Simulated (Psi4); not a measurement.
# BH: polarizability calculation

System: BH (borane(1)), SMILES [BH].
Method: PBE/cc-pVTZ, RKS (Psi4 1.11).

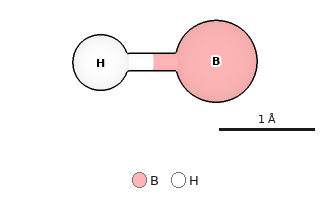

*The input geometry (ball-and-stick view, seen at a tilt).*

Bond lengths as drawn: B–H 1.23 Å.

### The input (bh.in)
```
memory 1600 mb

molecule {
  0 1
  B      0.00000000     0.00000000     0.00000000
  H      0.00000000     0.00000000     2.32889848
  units au
  symmetry c1
}

set globals {
  puream true
  scf_type pk
  dft_radial_points 15
  dft_spherical_points 26
}

E, wfn = properties('pbe/cc-pVTZ', properties=['dipole_polarizabilities'], return_wfn=True)
```

Run as:
```bash
psi4 bh.in bh.out -n 1
```

### Output
```
Psi4 1.11 release

   => Loading Basis Set <=

    Name: CC-PVTZ
    Role: ORBITAL
    Keyword: BASIS

         ---------------------------------------------------------
                                   SCF
                              RKS Reference
                        1 Threads,   1525 MiB Core
         ---------------------------------------------------------

  ==> Geometry <==

    Molecular point group: c1
    Full point group: C_inf_v

    Geometry (in Bohr), charge = 0, multiplicity = 1:

       Center              X                  Y                   Z               Mass
    ------------   -----------------  -----------------  -----------------  -----------------
         B            0.000000000000     0.000000000000    -0.195314697358    11.009305360000
         H            0.000000000000     0.000000000000     2.133583782642     1.007825032230

  Running in c1 symmetry.

  Rotational constants: A = ************  B =     12.02123  C =     12.02123 [cm^-1]
  Rotational constants: A = ************  B = 360387.34609  C = 360387.34609 [MHz]
  Nuclear repulsion =    2.146937723107621

  Charge       = 0
  Multiplicity = 1
  Electrons    = 6
  Nalpha       = 3
  Nbeta        = 3

  ==> Algorithm <==

  SCF Algorithm Type is PK.
  DIIS enabled.
  MOM disabled.
  Fractional occupation disabled.
  Guess Type is SAD.
  Energy threshold   = 1.00e-06
  Density threshold  = 1.00e-06
  Integral threshold = 1.00e-12

  ==> Primary Basis <==

  Basis Set: CC-PVTZ
    Blend: CC-PVTZ
    Number of shells: 16
    Number of basis functions: 44
    Number of Cartesian functions: 50
    Spherical Harmonics?: true
    Max angular momentum: 3

  ==> DFT Potential <==

   => LibXC <=

    Version 7.1.2

   => Composite Functional: PBE <=

    PBE GGA Exchange-Correlation Functional

    Deriv               =              1
    GGA                 =           TRUE
    Meta                =          FALSE

    Exchange Hybrid     =          FALSE
    MP2 Hybrid          =          FALSE

   => Exchange Functionals <=

    1.0000     XC_GGA_X_PBE

   => Correlation Functionals <=

    1.0000     XC_GGA_C_PBE

   => LibXC Density Thresholds  <==

    XC_GGA_C_PBE:  1.00E-12
    XC_GGA_X_PBE:  1.00E-15

   => Molecular Quadrature <=

    Radial Scheme          =       TREUTLER
    Pruning Scheme         =           NONE
    Nuclear Scheme         =       TREUTLER

    Blocking Scheme        =         OCTREE
    BS radius alpha        =              1
    Pruning alpha          =              1
    Radial Points          =             15
    Spherical Points       =             26
    Total Points           =            771
    Total Blocks           =             12
    Max Points             =             95
    Max Functions          =             44
    Weights Tolerance      =       1.00E-15

  ==> Integral Setup <==

  Using in-core PK algorithm.
   Calculation information:
      Number of atoms:                   2
      Number of AO shells:              16
      Number of primitives:             34
      Number of atomic orbitals:        50
      Number of basis functions:        44

      Integral cutoff                 1.00e-12
      Number of threads:                 1

  Performing in-core PK
  Using 981090 doubles for integral storage.
  We computed 9316 shell quartets total.
  Whereas there are 9316 unique shell quartets.

  ==> DiskJK: Disk-Based J/K Matrices <==

    J tasked:                  Yes
    K tasked:                   No
    wK tasked:                  No
    Memory [MiB]:             1143
    Schwarz Cutoff:          1E-12

  Cached 100.0% of DFT collocation blocks in 0.001 [GiB].

  Minimum eigenvalue in the overlap matrix is 3.0765133997E-03.
  Reciprocal condition number of the overlap matrix is 7.4495164528E-04.
    Using symmetric orthogonalization.

  ==> Pre-Iterations <==

  SCF Guess: Superposition of Atomic Densities via on-the-fly atomic UHF (no occupation information).

   -------------------------
    Irrep   Nso     Nmo
   -------------------------
     A         44      44
   -------------------------
    Total      44      44
   -------------------------

  ==> Iterations <==

                        Total Energy        Delta E     RMS |[F,P]|

   @RKS iter SAD:   -24.88885833408830   -2.48889e+01   0.00000e+00
   @RKS iter   1:   -25.21827128664404   -3.29413e-01   3.86650e-03 ADIIS/DIIS
   @RKS iter   2:   -25.23369290858960   -1.54216e-02   2.38023e-03 ADIIS/DIIS
   @RKS iter   3:   -25.24341266084926   -9.71975e-03   3.77400e-04 ADIIS/DIIS
   @RKS iter   4:   -25.24364616064202   -2.33500e-04   3.90233e-05 DIIS
   @RKS iter   5:   -25.24364887996364   -2.71932e-06   5.00815e-06 DIIS
   @RKS iter   6:   -25.24364892254691   -4.25833e-08   1.37105e-07 DIIS
  Energy and wave function converged.

  ==> Post-Iterations <==

   Electrons on quadrature grid:
      Ntotal   =    6.0157899035 ; deviation = 1.579e-02

    Orbital Energies [Eh]
    ---------------------

    Doubly Occupied:

       1A     -6.608889     2A     -0.440395     3A     -0.201956

    Virtual:

       4A     -0.127989     5A     -0.127989     6A      0.086229
       7A      0.145854     8A      0.172742     9A      0.172742
      10A      0.216771    11A      0.345888    12A      0.345888
      13A      0.378876    14A      0.380809    15A      0.383580
      16A      0.610186    17A      0.876518    18A      0.876518
      19A      1.138190    20A      1.193307    21A      1.193307
      22A      1.299023    23A      1.614850    24A      1.629285
      25A      1.645882    26A      1.645882    27A      1.682649
      28A      1.682649    29A      1.724491    30A      1.727161
      31A      1.744601    32A      1.912505    33A      1.939468
      34A      1.939468    35A      2.672029    36A      3.354358
      37A      3.364456    38A      3.694638    39A      3.694638
      40A      3.816458    41A      4.179359    42A      4.179359
      43A      4.266053    44A      5.314171

    Final Occupation by Irrep:
              A
    DOCC [     3 ]
    NA   [     3 ]
    NB   [     3 ]

  @RKS Final Energy:   -25.24364892254691

   => Energetics <=

    Nuclear Repulsion Energy =              2.1469377231076212
    One-Electron Energy =                 -37.2307981166132649
    Two-Electron Energy =                  14.0726214945447374
    DFT Exchange-Correlation Energy =      -4.2324100235859987
    Empirical Dispersion Energy =           0.0000000000000000
    VV10 Nonlocal Energy =                  0.0000000000000000
    Total Energy =                        -25.2436489225469067

Computation Completed

Properties will be evaluated at   0.000000,   0.000000,   0.000000 [a0]

Properties computed using the PBE density matrix

 Multipole Moments:

 ------------------------------------------------------------------------------------
     Multipole            Electronic (a.u.)      Nuclear  (a.u.)        Total (a.u.)
 ------------------------------------------------------------------------------------

 L = 1.  Multiply by 2.5417464519 to convert [e a0] to [Debye]
 Dipole X            :          0.0000000            0.0000000            0.0000000
 Dipole Y            :         -0.0000000            0.0000000           -0.0000000
 Dipole Z            :         -0.5801741            1.1570103            0.5768362
 Magnitude           :                                                    0.5768362

 ------------------------------------------------------------------------------------

         ---------------------------------------------------------
                       CPSCF Linear Response Solver
         ---------------------------------------------------------

   ==> Requested Responses <==

    Dipole polarizabilities

   ==> Coupled-Perturbed RKS Solver <==

    Maxiter             =         100
    Convergence         =   1.000E-06
    Number of equations =           3
   -----------------------------------------------------
     Iter   Residual RMS      Max RMS  Remain  Time [s]
   -----------------------------------------------------
    Guess      3.182e+00    3.536e+00       3         0
        1      8.502e-01    8.789e-01       3         0
        2      9.844e-02    1.566e-01       3         0
        3      1.650e-02    2.934e-02       3         0
        4      1.068e-03    2.551e-03       3         0
        5      5.665e-05    1.549e-04       3         0
        6      8.704e-06    2.576e-05       1         0
        7      5.064e-07    1.170e-06       1         0
        8      1.233e-07    2.086e-08       0         0
   -----------------------------------------------------

    Solver has converged.

   ==> Response Properties <==

    => Dipole polarizabilities <=

              X          Y          Z
    ----- ---------- ---------- ----------
      X     19.44306   -0.00000    0.00000
      Y      0.00000   19.44306   -0.00000
      Z     -0.00000    0.00000   22.89724

	total time  =          1 seconds =       0.02 minutes

    Psi4 run time: 0:00:00.94
```

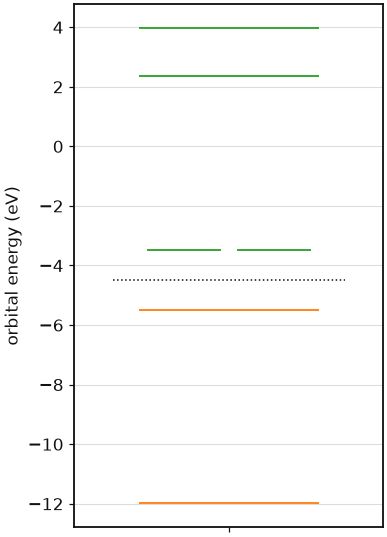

*Orbital energies near the frontier; the dotted line parts filled from empty levels, and levels within 0.02 eV of each other stand side by side.*

Highest filled −5.50 eV, lowest empty −3.48 eV, 2.02 eV apart.

### Summary

```csv
quantity,value
outcome,converged
total energy,−25.243649 hartree
basis functions,44
HOMO,−5.50 eV
LUMO,−3.48 eV
dipole moment,1.47 D
hardware,"1 thread of Intel Xeon @ 2.90GHz (Ice Lake), 16 GiB of memory available, shared host"
wall time,2.7 s
peak memory,0.22 GiB
```

### Remarks

These settings are looser than, or depart from, a standard set-up, so the numbers are not reference values for this system.
